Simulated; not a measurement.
# What other settings do to the phonons of NiSe2 monolayer (2H)

Wanted: the effect of changed and faulty phonon settings on NiSe2 monolayer (2H).

Method: DFT LDA, scalar-relativistic, plane waves, PAW; PAW set soft_1.

## Step 1: The structure

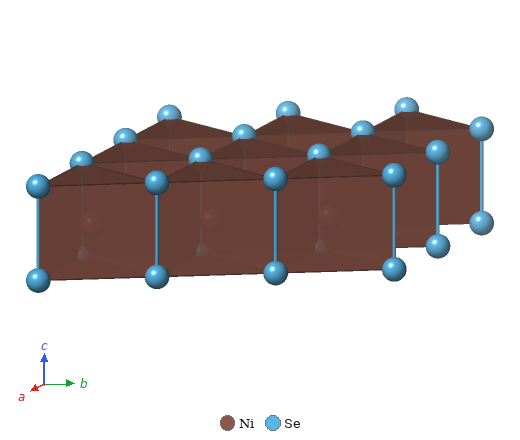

The starting structure, seen slightly off an axis (nickel brown, selenium blue). 3×3×1 cells are drawn. Some periodic images of atoms are drawn too.

The cell holds 3 atoms: 1 Ni and 2 Se. Cell: a = 3.345 Å, b = 3.345 Å, c = 30.460 Å, α = 90.0°, β = 90.0°, γ = 120.0°. It derives from NiSe2. Vacuum lies along c.

## Step 2: Modes at Γ

The cell comes from relaxations at this level that are not shown. The zone centre comes first: it holds the modes that light can see, as far as symmetry allows. No field response is asked, since the mesh shows no gap.

input.yaml

```yaml
crystal:
  lattice:
    - [3.3451446579, 0.0, 0.0]
    - [-1.672572329, 2.8969802531, 0.0]
    - [0.0, 0.0, 30.46]
  atoms:
    - { symbol: Ni, position: [0.3333333333, 0.6666666667, 0.3282994091] }
    - { symbol: Se, position: [0.6666666667, 0.3333333333, 0.3723234371] }
    - { symbol: Se, position: [0.6666666667, 0.3333333333, 0.2842753811] }
  periodic: [true, true, false]
kpoints:
  mp_grid: { grid: [18, 18, 1] }
hamiltonian:
  xc: lda
  pseudopotentials: { kind: paw, paw: { folder: soft_1 }, xc_functional: pbe }
scf:
  occupations: { method: methfessel_paxton, width: 0.2 }
output:
  eigenvalues: true
phonons:
  method: dfpt
```

Launch:

```console
dft run input.yaml --threads 4 --pin off --max-ram 16384MiB --backend cpu --events-out ev --progress --plain --runs-dir out
```

Numbers of over 12 decimals in the logs are rounded to 6 here.

What it wrote:

```text
Warning: crystal.symmetry: narrowed to the stabiliser of the run's FFT grids — unitary ops 12 → 6. A phonons.method: dfpt run fills in the rows of the dynamical matrix that it does not solve by its symmetry operations, which is exact only for operations that map its FFT grids onto themselves: filled in by any other, the frequencies could depend on the order in which like atoms are typed, or, by more than the grids' own error, on where the crystal sits among the grids' points. Excluded: 6 operations. The run can therefore solve more perturbations, solve them on more k-points, or both, and cost more. [rest of the remark cut]
Engine: dft, aarch64-unknown-linux-gnu
Pseudopotentials: kind: paw
Pseudopotential: Ni, paw, valence charge 18, recommended cutoff 420 eV (normal), soft_1/Ni.paw
Pseudopotential: Se, paw, valence charge 16, recommended cutoff 420 eV (normal), soft_1/Se.paw
Functional definition: SPW92
  exchange = slater_x
  correlation = pw_c
Crystal: 3 atoms, lattice volume = 295.182 Å³
Basis set: ecut = 420 eV, 5825 PW (Γ), exchange–correlation on 48×48×432 points (8 copies of the dense FFT grid, shifted against one another)
Bands: 30, of which v1, the nominal top of the filled ones, is band 25 counted from 1 (24 counted from 0)
Symmetry: 12 space group operations
k-points: 91 of 324 (irreducible under 2 space group operations, time reversal used)
Non-local potential: Ni, projectors of the file, l = 0: 3, l = 1: 2, l = 2: 3, l = 3: 1
Non-local potential: Se, projectors of the file, l = 0: 2, l = 1: 2, l = 2: 3, l = 3: 1
PAW form: soft (Blöchl's): semilocal exchange-correlation on the pseudo side does not see the compensation charge
PAW frozen core: Ni, regenerated for the run's functional, and the local potential with it (the file was generated under x = pbe(κ = 0.804, μ = 0.219515), c = pbe(β = 0.066725))
PAW frozen core: Se, regenerated for the run's functional, and the local potential with it (the file was generated under x = pbe(κ = 0.804, μ = 0.219515), c = pbe(β = 0.066725))
PAW one-centre angular grid: Ni, 590 points (default); XC on 64 Gauss nodes
PAW one-centre angular grid: Se, 590 points (default); XC on 64 Gauss nodes
Initial density: superposition of atomic densities (neutral atoms: chi_scale 0, normalization atom)
Initial wavefunctions: pseudopotential atomic-orbital guess
Functional: x = slater, c = lda
SCF iter   1: F=—  HF=-16541.753776 eV  |F-HF|=—  |Δ(HF+E_count)|=         —  Δρ=5.87e-2  dr2=1.27e1  ethr=3.10e-3  ⟨swp⟩=13.5  Hψ=17104  notcnv=0
preconditioner: auto → LDOS  [insulator: Δε(μ)=0.157 eV  Ē_g=9.883 eV  σ=0.200 eV  W_gap=0.61  n_scr=18 (ndim 8)  ℏωp=10.1 eV  f_vac=0.786  D(μ)=0.61/eV (n_scr^D=4)  ε∞_Penn≈2.1  β→1.0]
SCF iter   2: F=—  HF=-16545.294921 eV  |F-HF|=—  |Δ(HF+E_count)|=    3.54e0  S|Δr|=    0.00e0  Δρ=1.58e-1  dr2=8.47e1  ethr=3.10e-3  ⟨swp⟩=9.4  Hψ=25679  notcnv=0  recentre
automatic band count: the SCF goes on with 35 bands, as 30 were too few: they end inside the smearing window of the response
SCF iter   3: F=—  HF=-16540.483755 eV  |F-HF|=—  |Δ(HF+E_count)|=    4.81e0  S|Δr|=    0.00e0  Δρ=3.24e-2  dr2=3.61e0  ethr=3.10e-3  ⟨swp⟩=6.4  Hψ=9671  notcnv=0  defer=214
SCF iter   4: F=—  HF=-16540.091309 eV  |F-HF|=—  |Δ(HF+E_count)|=   3.92e-1  S|Δr|=    0.00e0  Δρ=6.52e-3  dr2=9.37e-2  ethr=3.10e-3  ⟨swp⟩=3.8  Hψ=5817  notcnv=0  defer=247
SCF iter   5: F=—  HF=-16540.078250 eV  |F-HF|=—  |Δ(HF+E_count)|=   1.31e-2  S|Δr|=    0.00e0  Δρ=1.25e-3  dr2=1.36e-2  ethr=1.87e-4  ⟨swp⟩=2.9  Hψ=5515  notcnv=0  defer=238
SCF iter   6: F=—  HF=-16540.076394 eV  |F-HF|=—  |Δ(HF+E_count)|=   1.86e-3  S|Δr|=    0.00e0  Δρ=6.47e-4  dr2=7.93e-4  ethr=2.72e-5  ⟨swp⟩=2.8  Hψ=4601  notcnv=0  defer=238
SCF iter   7: F=—  HF=-16540.076464 eV  |F-HF|=—  |Δ(HF+E_count)|=   7.00e-5  S|Δr|=    0.00e0  Δρ=2.86e-4  dr2=6.24e-4  ethr=1.59e-6  ⟨swp⟩=3.1  Hψ=5166  notcnv=0  defer=241
SCF iter   8: F=—  HF=-16540.076412 eV  |F-HF|=—  |Δ(HF+E_count)|=   5.22e-5  S|Δr|=    0.00e0  Δρ=2.14e-4  dr2=1.01e-4  ethr=1.25e-6  ⟨swp⟩=2.2  Hψ=3927  notcnv=0  defer=241
SCF iter   9: F=—  HF=-16540.076406 eV  |F-HF|=—  |Δ(HF+E_count)|=   5.77e-6  S|Δr|=    0.00e0  Δρ=2.88e-5  dr2=3.13e-6  ethr=2.02e-7  ⟨swp⟩=2.9  Hψ=4412  notcnv=0  defer=235
SCF iter  10: F=—  HF=-16540.076386 eV  |F-HF|=—  |Δ(HF+E_count)|=   2.00e-5  S|Δr|=    0.00e0  Δρ=3.58e-5  dr2=2.85e-6  ethr=6.26e-9  ⟨swp⟩=3.3  Hψ=5932  notcnv=0  defer=236
SCF iter  11: F=—  HF=-16540.076386 eV  |F-HF|=—  |Δ(HF+E_count)|=   9.56e-8  S|Δr|=    0.00e0  Δρ=1.65e-6  dr2=4.63e-9  ethr=5.70e-9  ⟨swp⟩=2.0  Hψ=3788  notcnv=0  defer=235
SCF iter  12: F=—  HF=-16540.076386 eV  |F-HF|=—  |Δ(HF+E_count)|=   7.03e-8  S|Δr|=    0.00e0  Δρ=5.92e-7  dr2=1.12e-9  ethr=9.25e-12  ⟨swp⟩=4.0  Hψ=7217  notcnv=0  defer=235
SCF iter  13: F=—  HF=-16540.076386 eV  |F-HF|=—  |Δ(HF+E_count)|=   2.53e-8  S|Δr|=    0.00e0  Δρ=1.66e-7  dr2=8.28e-11  ethr=2.24e-12  ⟨swp⟩=2.2  Hψ=4053  notcnv=0  defer=233
SCF iter  14: F=—  HF=-16540.076386 eV  |F-HF|=—  |Δ(HF+E_count)|=  4.62e-10  S|Δr|=    0.00e0  Δρ=9.83e-8  dr2=2.18e-11  ethr=1.00e-12  ⟨swp⟩=26.1  Hψ=29671  notcnv=0
SCF iter  15: F=-16540.076386 eV  HF=-16540.076386 eV  |F-HF|=1.46e-10  |Δ(HF+E_count)|=  3.78e-10  S|Δr|=    0.00e0  Δρ=1.87e-8  dr2=7.41e-13  ethr=1.00e-12  ⟨swp⟩=10.4  Hψ=16999  notcnv=0
the search or the solves at the SCF's close seem to have found levels that the self-consistency loop had missed (the run counts 2). By its estimate they hold under 1e-12 electrons; where the run keeps them, the occupations were computed again with them
SCF 1 converged in 15 iterations: F = -16540.076386 eV  dr2 = 7.41e-13
  greatest PAW one-centre occupation: 1.001 electrons in one spin orbital (limit 2), on the Ni atom at site 0 (counted from 0), in its partial waves of l = 1
DFPT response loops at Γ: preconditioner auto → none (partly filled bands, converged f_vac=0.788); β = 0.50; Broyden in place of MSR1
SCF converged after 15 iterations
Stability not checked: this state was not tested for a lower state beside it, because cold or Methfessel-Paxton smearing, or corrected tetrahedra, fill the levels in a way that the test cannot read (fill_not_monotonic; see scf.lower_state_search)
Free energy (F): -16540.076386 eV
Harris-Foulkes:  -16540.076386 eV  (|F-HF|=1.46e-10)
Internal energy: -16540.068261 eV  (E = F + TS)
E sigma→0 (E₀):  -16540.074355 eV
Entropy (-TS):   -0.008125 eV (-2.708 meV/atom)
Fermi energy:    -4.807939 eV
Step filling:    the computed levels leave a gap of 0.0360 eV = 0.2 smearing widths at the electron count; against every level under it full and every level over it empty, smearing changes F+E_penalty+E_count by -3.048 meV and its σ→0 estimate by -1.016 meV
--- Per-component energies (eV) ---
  E_band       = -1916.983146
  E_kinetic    = 564.523895
  E_local      = -154960.418484  (includes V_loc(G=0)·N_el)
  E_nonlocal   = -810.598425
  E_hartree    = 77303.416316
  E_xc         = -281.854235
  E_vxc        = -326.841440  (∫ρ·V_xc dr)
  E_paw        = -5683.442614  (= ΣΔE_a)
  E_vpaw       = -990.481328  (= ΣTr[D̂ρ^β])
  E_aug_tail   = 0.000009  (compensation charges beyond the density's cutoff)
  E_ewald      = 67323.436434
  E_core_change = 4.868841  (= ΣΔE_core)
  E_smearing   = -0.008125  (= −TS)
  E_closure    = 0.000000  (closes the sum)
  Σ components = -16540.076386   (vs F -16540.076386, Δ=0.00e0)
--- Band table (eV; the first three rows and the last of 91) ---
  k-point 0: bands = [... 21 lower, -6.7761, -6.1734, -3.7633, -3.7633, -3.4642, -3.4642, -0.9120 (-0.9123°), -0.3446 (-0.3502°), ... 6 higher]
  k-point 1: bands = [... 21 lower, -6.7912, -6.1163, -4.0178, -3.8540, -3.6873, -3.4686, -0.8112 (-0.8115°), -0.2860 (-0.2918°), ... 6 higher]
  k-point 2: bands = [... 21 lower, -6.8404, -5.9762, -4.5662, -4.2151, -4.1005, -3.4808, -0.6083 (-0.6087°), -0.1198 (-0.1256°), ... 6 higher]
  k-point 90: bands = [... 21 lower, -7.2803, -7.1510, -6.7316, -5.8574, -4.7844, -3.5524, -0.1142, 1.7956 (1.7957°), ... 6 higher]
  ° read free of the cell's end (the report's vacuum.weakly_bound_levels)
--- Phonons (Γ-DFPT): 6 representative perturbations + reference, on 91 of 324 k-points (Σ response iterations 32) ---
  ASR residual: 5.228e-5 → 0.000e0 eV/Å²; symmetrization residual: 1.978e-5 eV/Å²
  The last average, over the group as it would stand without the narrowing to the FFT grids, took up to 9.454e-6 eV/Å² of the zone centre's force constants
  ASR residual per site (eV/Å²): 3.69e-5 5.23e-5 2.43e-5
  Γ frequencies (cm⁻¹): 0.00 0.00 0.00 131.83 131.83 183.62 216.88 231.32 231.32
  non-analytic LO–TO correction: not included (Born effective charges unavailable; polar crystals: no LO–TO splitting at Γ)
```

It took 4 min on 4 threads of Arm Neoverse V1, shared host; peak memory 2.6 GiB; 15 min of CPU time.

In the SCF lines HF is the Harris–Foulkes energy and dr2 the Hartree energy of the density residual, in eV; the loop may stop once dr2 is under the threshold and the program's other checks hold. Hψ counts applications of the Hamiltonian.

This run has no spin polarisation, although Ni can carry a moment.

Numbers from this step:

```yaml
gap_on_the_k_mesh: 0 eV
sum_rule_residual_before_enforcement: 5.23e-5 eV/Å²
point_group: -6m2
area_per_atom: 3.23 Å²
highest_optical_mode_at_the_zone_centre_no_lo_to_term: 231.3 cm⁻¹
lowest_optical_zone_centre_mode: 131.8 cm⁻¹
```

Patterns of degenerate modes are one choice out of their space. Modes at Γ, with each element's share of the kinetic energy:

```tsv
mode	frequency (cm⁻¹)	symmetry	Ni %	Se %
1	0.0	acoustic	27	73
2	0.0	acoustic	27	73
3	0.0	acoustic	27	73
4	131.8	E''	0	100
5	131.8	E''	0	100
6	183.6	A1'	0	100
7	216.9	A2''	73	27
8	231.3	E'	73	27
9	231.3	E'	73	27
```

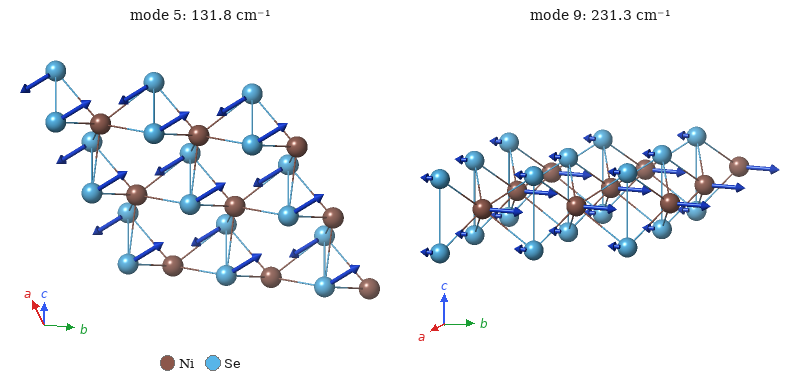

Displacement patterns of modes 5 and 9 at Γ; arrows are exaggerated. 3×3×1 cells are drawn.

Before it was imposed, the acoustic sum rule was missed by 5.2e-5 eV/Å². Small misses are needed for a sound result but don't prove that mesh and cutoff are converged. The lowest optical mode is real, 132 cm⁻¹.

## Step 3: The dispersion

Stability and thermal properties need the whole zone. Linear response on a 4×4×1 q mesh gives force constants as far as a supercell of that size would.

Changes to input.yaml since step 2:

```diff
@@ -11,3 +11,3 @@
 kpoints:
-  mp_grid: { grid: [18, 18, 1] }
+  mp_grid: { grid: [20, 20, 1] }
 hamiltonian:
@@ -21 +21,10 @@
   method: dfpt
+  qmesh: [4, 4, 1]
+  temperatures: { t_max: 1000, t_step: 50 }
+  qpath:
+    path:
+      - [0.0, 0.0, 0.0]
+      - [0.5, 0.0, 0.0]
+      - [0.33333333, 0.33333333, 0.0]
+      - [0.0, 0.0, 0.0]
+    npoints: 10
```

What it wrote:

```text
[...]
Crystal: 3 atoms, lattice volume = 295.182 Å³
Basis set: ecut = 420 eV, 5825 PW (Γ), exchange–correlation on 48×48×432 points (8 copies of the dense FFT grid, shifted against one another)
Bands: 30, of which v1, the nominal top of the filled ones, is band 25 counted from 1 (24 counted from 0)
Symmetry: 12 space group operations
k-points: 44 of 400 (irreducible under 6 space group operations, time reversal used)
[...]
SCF iter   1: F=—  HF=-16541.751511 eV  |F-HF|=—  |Δ(HF+E_count)|=         —  Δρ=5.87e-2  dr2=1.26e1  ethr=3.10e-3  ⟨swp⟩=13.3  Hψ=8258  notcnv=0
[...]
SCF iter  16: F=-16540.076840 eV  HF=-16540.076840 eV  |F-HF|=7.64e-11  |Δ(HF+E_count)|=  6.18e-11  S|Δr|=    0.00e0  Δρ=4.97e-9  dr2=9.07e-14  ethr=1.00e-12  ⟨swp⟩=14.5  Hψ=9781  notcnv=0
SCF 1 converged in 16 iterations: F = -16540.076840 eV  dr2 = 9.07e-14
[...]
phonons: the bands overlap, so this run is a metal and interpolates without the dipole-dipole term. If the crystal is really an insulator or semiconductor, its LO-TO splitting is missing
NSCF: frozen V_eff on 44 k-points
[...]
DFPT response loops at q = (0, 0, 0) (fractional): preconditioner auto → none (partly filled bands, converged f_vac=0.788); β = 0.50; Broyden in place of MSR1
[...]
SCF converged after 16 iterations
[...]
Free energy (F): -16540.076840 eV
[...]
Internal energy: -16540.070425 eV  (E = F + TS)
E sigma→0 (E₀):  -16540.075236 eV
Entropy (-TS):   -0.006414 eV (-2.138 meV/atom)
Fermi energy:    -4.806877 eV
[...]
--- Band table (eV; the first three rows and the last of 44) ---
  k-point 0: bands = [... 21 lower, -6.7750, -6.1707, -3.7601, -3.7601, -3.4607, -3.4607, -0.9108 (-0.9110°), -0.3440, ... 1 higher]
  k-point 1: bands = [... 21 lower, -6.7872, -6.1241, -3.9701, -3.8339, -3.6437, -3.4643, -0.8269 (-0.8272°), -0.2964, ... 1 higher]
  k-point 2: bands = [... 21 lower, -6.8263, -6.0043, -4.4459, -4.0954, -4.0380, -3.4744, -0.6520 (-0.6525°), -0.1604, ... 1 higher]
  k-point 43: bands = [... 21 lower, -7.4718, -7.1151, -7.0154, -5.7905, -5.0613, -3.3060, -0.0305, 0.6491, ... 1 higher]
  ° read free of the cell's end (the report's vacuum.weakly_bound_levels)
--- Phonons (Γ-DFPT): 6 representative perturbations + reference (Σ response iterations 25) ---
  ASR residual: 1.958e-5 → 0.000e0 eV/Å²; symmetrization residual: 5.487e-6 eV/Å²
[...]
ASR residual per site (eV/Å²): 1.96e-5 1.95e-5 1.92e-5
  Γ frequencies (cm⁻¹): 0.00 0.00 0.00 131.98 131.98 192.95 218.76 232.14 232.14
--- Phonons (arbitrary-q DFPT): 4 irreducible q on the 4×4×1 mesh ---
  q = [0.0000, 0.0000, 0.0000] (star 1, of the zone-centre solve; hermiticity 1.29e-6, symmetrization 3.47e-10, taken by the last average 3.78e-7): -0.00 -0.00 0.00 131.98 131.98 192.95 218.76 232.14 232.14
  q = [0.0000, 0.2500, 0.0000] (star 6, 9 solved perturbations on 210 of 400 k-point pairs; hermiticity 5.59e-6, symmetrization 5.99e-10, taken by the last average 1.87e-6): 35.03 56.90 64.99 122.35 145.00 149.64 214.10 221.82 222.98
[...]
q = [0.2500, 0.2500, 0.0000] (star 6, 6 solved perturbations in 1830 linear systems a pass and spin channel, the states on 400 of 400 k-point pairs; hermiticity 9.79e-7, symmetrization 5.42e-10, taken by the last average 8.09e-7): 52.03 64.37 76.03 126.35 146.41 149.69 200.89 227.71 255.20
  sum rule: each row above includes the acoustic sum rule's correction from the zone centre's row sums; it moved no ω² by more than (0.30 cm⁻¹)²
  mesh force constants: q→R imaginary residual 3.98e-18; ASR residual 1.958e-5 → 0.000e0 eV/Å²; symmetrization residual 6.217e-15 eV/Å²
  interpolated dispersion: 31 rows × 9 modes
  density of states and harmonic sums: on the 24×24×1 q-mesh, interpolated from the force constants of a 4×4×1 supercell (no non-analytic term)
  largest difference from the sums on the solved wave vectors: F 4.76e-2 eV, S 5.89e-5 and C_V 1.15e-5 eV/K
  zero-point energy: 0.078802 eV/cell   skipped modes (ω ≤ 0): 7, of them read as no rigid motion or as one in doubt: 4 (5.208e-2 modes/cell left out, lowest -4.64 cm⁻¹)   left out of the sums: 6.37e-3 of the cell's modes: C_V's classical limit lies that fraction below 3 k_B per atom; for a crystal, a wire or a layer, F and S can be off by more, and a phonons.interpolated_qmesh denser along its periods is the remedy for the sampling
```

Wall time 27 min (4 threads); peak memory 6.5 GiB.

Numbers from this step:

| Item | Value |
| --- | --- |
| sum-rule residual before enforcement | 1.96e-5 eV/Å² |
| lowest frequency on the path | -4.021 cm⁻¹ |
| highest frequency on the path or at a solved wavevector | 256.3 cm⁻¹ |
| highest optical mode at the zone centre (no LO-TO term) | 232.1 cm⁻¹ |
| lowest optical zone-centre mode | 132.0 cm⁻¹ |
| lowest mode on the q mesh (acoustic modes at Γ apart) | 35.03 cm⁻¹ |

Frequencies (cm⁻¹) solved at each irreducible wavevector; negative means imaginary. Frequencies by wavevector, by row:

```tsv
q in reciprocal lattice units	star	mode 1	mode 2	mode 3	mode 4	mode 5	mode 6	mode 7	mode 8	mode 9
0 0 0	1	0	0	0	132	132	192.9	218.8	232.1	232.1
0 0.25 0	6	35	56.9	65	122.3	145	149.6	214.1	221.8	223
0 -0.5 0	3	55.6	63.5	87	132.2	140.4	145.9	221	232.2	254.5
0.25 0.25 0	6	52	64.4	76	126.3	146.4	149.7	200.9	227.7	255.2
```

Symmetry leaves 4 wavevectors to solve. The lowest mode among them, the acoustic zeros apart, lies at q = (0, 0.25, 0) and is real, 35.0 cm⁻¹.

## Step 4: Test: a path without a q mesh

The change under test: a path without a q mesh. Against the base run the input also has a 18×18×1 k mesh and a cap on SCF iterations.

This step: DFT LDA, scalar-relativistic, plane waves, PAW.

input.yaml, the sections that differ from step 3:

```yaml
kpoints:
  mp_grid: { grid: [18, 18, 1] }
scf:
  occupations: { method: methfessel_paxton, width: 0.2 }
  max_iter: 70
phonons:
  method: dfpt
  qpath: { path: [[0, 0, 0], [0.5, 0, 0]], npoints: 10 }
# crystal, hamiltonian, output: as in step 3
```

What it wrote:

```text
Error: invalid value for `phonons.qpath`: set with method: dfpt but no qmesh — the dispersion is interpolated from the force constants that qmesh's solves give; without qmesh the run has at most the zone centre's force constants, and it interpolates nothing from them; set qmesh ([4, 4, 4], say), the mesh of wave vectors that is solved, alongside qpath
```

Wall time 0.03 s (4 threads); peak memory 0.033 GiB.

The input was rejected at the start.

The program's message: “Error: invalid value for `phonons.qpath`: set with method: dfpt but no qmesh — the dispersion is interpolated from the force constants that qmesh's solves give; without qmesh the run has at most the z …”

The fault put into the input: a path without a q mesh.

(Part 1 of 2 ends here.)

[Logs are printed without paths, hosts, clocks, repeated set-up lines and the standing remarks that a program may print on its own settings, such as how far it seeks lower states.]

[Hosts, paths, dates, database ids (printed as entryN), source tags and the programs' standing remarks are cut or masked in the printed files.]
